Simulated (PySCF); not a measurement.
**SClO2F (sulfuryl chloride fluoride): r2SCAN/def2-SVP**

What is the vertical singlet–triplet gap of SClO2F (sulfuryl chloride fluoride) at r2SCAN/def2-SVP? Input form: a Python script.

Program for the calculation: PySCF 2.14.0.

2 further runs of the same task are left out: 2 set aside as unsound or not needed.

## Step 1: The molecule

The species is SClO2F (5 atoms), meant as a singlet with charge 0. As SMILES, `O=S(=O)(F)Cl`. Geometry: relaxed at GFN2-xTB.

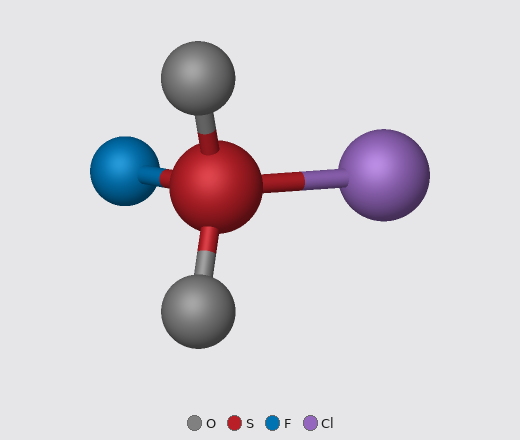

The structure, seen from a chosen angle (oxygen grey, sulfur red, fluorine blue, chlorine purple).

## Step 2: The energy at r2SCAN/def2-SVP

Input file calc.py:

```python
from pyscf import gto, dft

molecule = gto.M(
    atom='''
O       -0.106320      -0.174430       1.511240
S        0.117000      -0.138330       0.120060
O        1.169750      -0.836360      -0.505500
F       -1.260200      -0.622100      -0.592560
Cl       0.079760       1.771230      -0.533250
''',
    charge=0,
    max_memory=1860,
    basis='def2-svp',
    spin=0,
    verbose=3,
)

mf = dft.RKS(molecule)
mf.xc = 'r2scan'
mf.conv_tol = 1e-10
mf.grids.level = 5
mf.kernel()
if not mf.converged:
    mf = mf.newton().run(mf.mo_coeff, mf.mo_occ)

etot = mf.e_tot
print('E(%s) = %.9f' % ('R2SCAN', etot))
```

Launch:

```sh
$ OMP_NUM_THREADS=1 python calc.py
```

Output:

```text
converged SCF energy = -1107.97407697663
E(R2SCAN) = -1107.974076977
```

It took 29 s on 1 thread of Arm Neoverse V1, shared host; peak memory 0.41 GiB.

## Step 3: The triplet at the same level

Input file mol.xyz:

```xyz
5
ClFO2S
O     -0.106320    -0.174430     1.511240
S      0.117000    -0.138330     0.120060
O      1.169750    -0.836360    -0.505500
F     -1.260200    -0.622100    -0.592560
Cl     0.079760     1.771230    -0.533250
```

Input file job.py:

```python
from pyscf import gto, dft

system = gto.M(
    atom='mol.xyz',
    verbose=4,
    basis='def2-svp',
    max_memory=1860,
    spin=2,
)

myscf = dft.UKS(system)
myscf.xc = 'r2scan'
myscf.grids.level = 5
myscf.conv_tol = 1e-10
myscf.kernel()
if not myscf.converged:
    myscf = myscf.newton().run(myscf.mo_coeff, myscf.mo_occ)

e_tot = myscf.e_tot
print('E = %.10f Eh' % e_tot)
```

Launch:

```sh
$ OMP_NUM_THREADS=1 python job.py
```

Output:

```text
PySCF version 2.14.0

[... 63 lines left out ...]
[... the frontier-level lines of each cycle are left out ...]
[... 11 lines left out ...]
[... 11 lines left out ...]
[... 11 lines left out ...]
[... 11 lines left out ...]
[... 11 lines left out ...]
[... 5 lines left out ...]

cycle= 13 E= -1107.78195058087  delta_E= -7.14e-09  |g|= 2.74e-05  |ddm|= 0.000342


cycle= 14 E= -1107.78195058142  delta_E= -5.54e-10  |g|= 1.37e-05  |ddm|= 8.48e-05


cycle= 15 E= -1107.78195058149  delta_E= -6.39e-11  |g|= 8.12e-06  |ddm|= 2.81e-05


Extra cycle  E= -1107.78195058075  delta_E= 7.32e-10  |g|= 3.39e-05  |ddm|= 5.8e-05
converged SCF energy = -1107.78195058075  <S^2> = 2.0061964  2S+1 = 3.0041281
E = -1107.7819505808 Eh
```

It took 68 s on 1 thread of Arm Neoverse V1, shared host; peak memory 0.46 GiB.

## Step 4: Results

At r2SCAN/def2-SVP:

| quantity | value |
| --- | --- |
| singlet: total energy | -1107.97408 Eh |
| singlet: dipole moment | 1.30 D |
| singlet: HOMO energy | -8.84 eV |
| singlet: LUMO energy | -3.21 eV |
| singlet: HOMO–LUMO gap | 5.63 eV |
| triplet: total energy | -1107.78195 Eh |
| triplet: dipole moment | 1.21 D |
| triplet: HOMO energy (highest over α and β) | -3.49 eV |
| triplet: ⟨S²⟩ | 2.006 |
| vertical energy of the triplet above the singlet | 5.228 eV |

What this shows: At this shape the triplet lies 5.23 eV (504 kJ/mol) above the singlet. Mulliken charges (singlet) run from -0.35 on O3 to +1.06 on S2; they depend strongly on the basis.
